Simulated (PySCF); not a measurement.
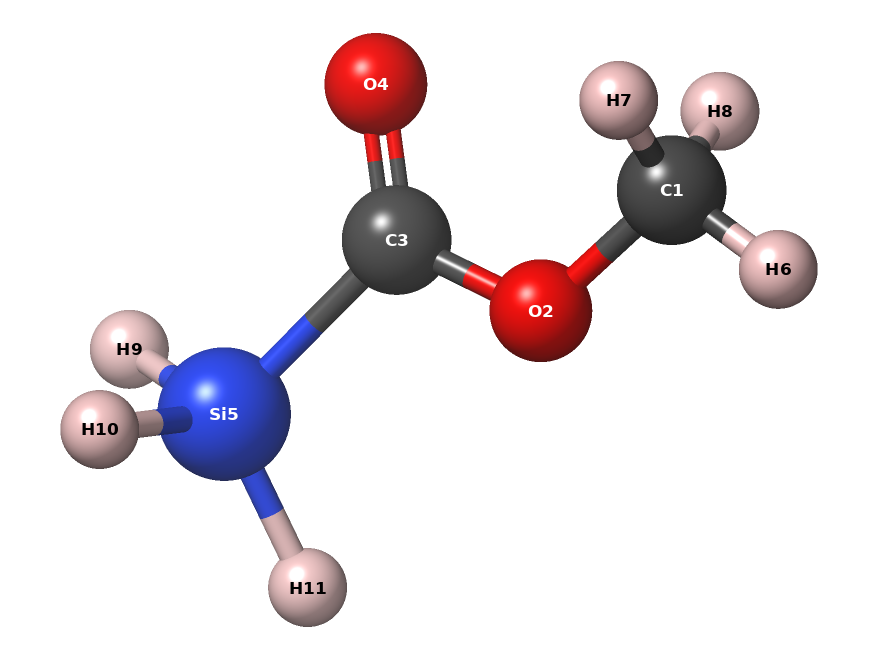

The geometry was computed by an optimisation with PBE0-D3(BJ)/def2-SVP. No frequency run is at hand to confirm it as a minimum. Method: B3LYP/pcJ-1 indirect spin-spin coupling, non-relativistic, gas phase (PySCF 2.14.0). Isotopes: 13C, 1H, 17O, 29Si.

Give the spin–spin coupling constants of these pairs, with the number of bonds between them: Si5/H10, Si5/H11, Si5/H9, O2/Si5, C1/Si5.

| pair | bonds apart | J (Hz) |
| --- | --- | --- |
| Si5, H10 | 1 | −220.0 |
| Si5, H11 | 1 | −223.4 |
| Si5, H9 | 1 | −231.8 |
| O2, Si5 | 2 | 35.5 |
| C1, Si5 | 3 | −2.6 |

Timing: the B3LYP/pcJ-1 indirect spin-spin coupling run behind this (11 atoms in its input) took 21 s on one thread of Arm Neoverse V2, with a peak memory of 0.87 GiB. The host was shared, so the time is rough.
